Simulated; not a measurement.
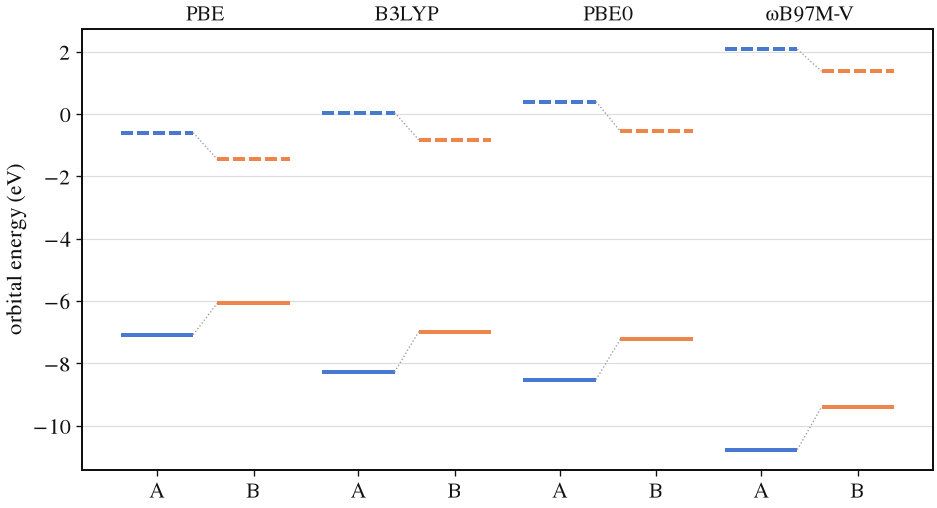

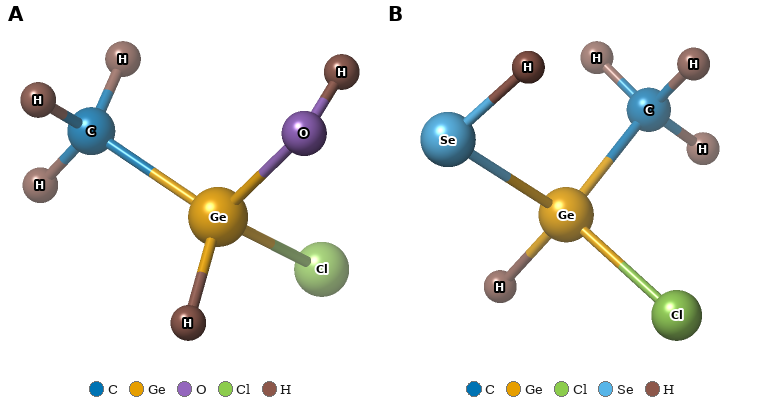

One change: A, CH₅ClGeO (SMILES [CH3][Ge@H]([OH])[Cl]), becomes B, CH₅ClGeSe (SMILES [CH3][Ge@@H]([Cl])[SeH]). OH on Ge is replaced by SeH. HOMO (solid) and LUMO (dashed) computed in def2-TZVPP at PBE0-D4/def2-TZVP geometries, both minima by their frequencies, gas phase. Empty levels above zero depend strongly on the basis.

Q: What does the change do to HOMO and LUMO?

A: PBE: the HOMO rises by 1.02 eV, the LUMO falls by 0.86 eV, and the separation goes from 6.48 to 4.61 eV. B3LYP: the HOMO rises by 1.30 eV, the LUMO falls by 0.87 eV, and the separation goes from 8.32 to 6.15 eV. PBE0: the HOMO rises by 1.29 eV, the LUMO falls by 0.94 eV, and the separation goes from 8.92 to 6.68 eV. ωB97M-V: the HOMO rises by 1.37 eV, the LUMO falls by 0.71 eV, and the separation goes from 12.84 to 10.76 eV.

Q: Do the functionals agree on the effect?

A: They agree on the direction for both levels; the HOMO shift lies between 1.02 and 1.37 eV and the LUMO shift between −0.94 and −0.71 eV, while the separations themselves differ by up to 6.4 eV between functionals.
